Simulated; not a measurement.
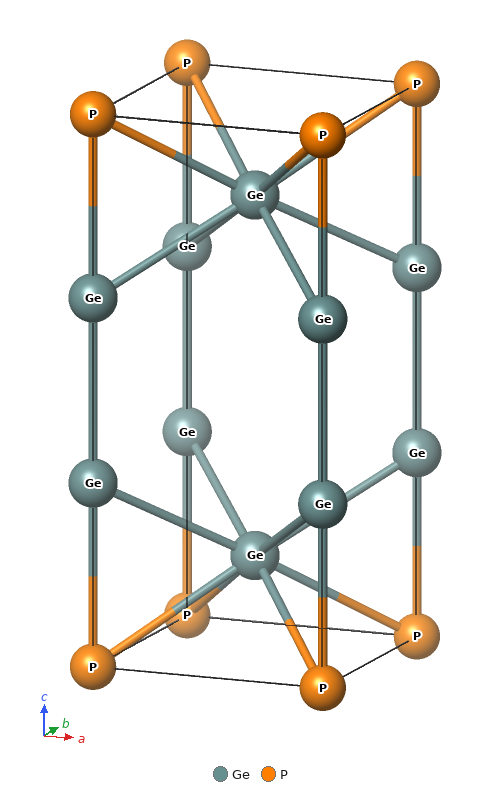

The structure above is drawn in ball-and-stick style and viewed slightly off an axis. One conventional unit cell is framed, with atoms on its boundary repeated. Cell: a = 3.55 Å, b = 3.55 Å, c = 8.10 Å, α = 90.00°, β = 90.00°, γ = 90.00°.

Starting structure: a random cell made by a generator, so it need not be a real form of the compound. Earlier steps of the study may have refined or changed the cell and positions. It went into a calculation with the program.

Summary of the structure:

Answer. The stoichiometry is Ge4P. The symmetry is that of P4/mmm (No. 123), on a primitive tetragonal lattice. There are 5 atoms in the cell: 4 Ge, 1 P. Every P atom has ten Ge at about 2.7 to 2.9 Å as neighbours. Ge takes two kinds of site: 2h with five Ge and four P (about 2.8 Å to Ge, 2.9 Å to P); 2g with five Ge and one P (about 2.7 to 2.8 Å to Ge, 2.7 Å to P). The bonds build a three-dimensional framework.

Computational set-up: DFT PBE, scalar-relativistic, plane waves, PAW, a cutoff energy of 420 eV, the zone sampled with 10×10×6 points, Gaussian smearing of 0.1 eV, no spin polarisation.

What is the electronic character?

Answer. A metal: bands cross the Fermi level.

How charged are the atoms, by the Bader scheme?

Answer. Ge +0.05 to +0.21 e; P -0.51 e.

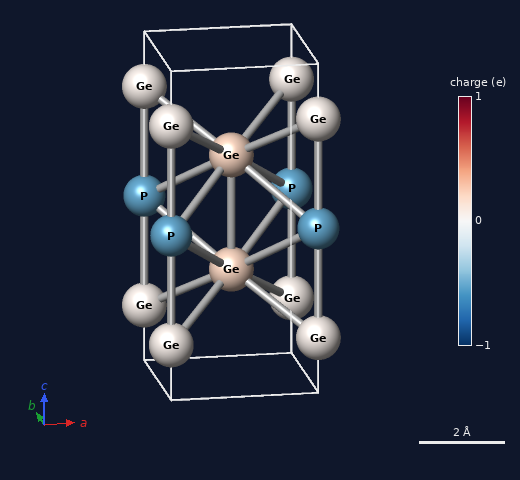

The atoms coloured by those charges. The run's cell of 5 atoms is drawn, so axes and origin can differ from the first picture.

Is this an equilibrium geometry for the method given?

Answer. Yes. The largest force is 0.01 eV/Å. The pressure is 0.0 GPa, close to zero.
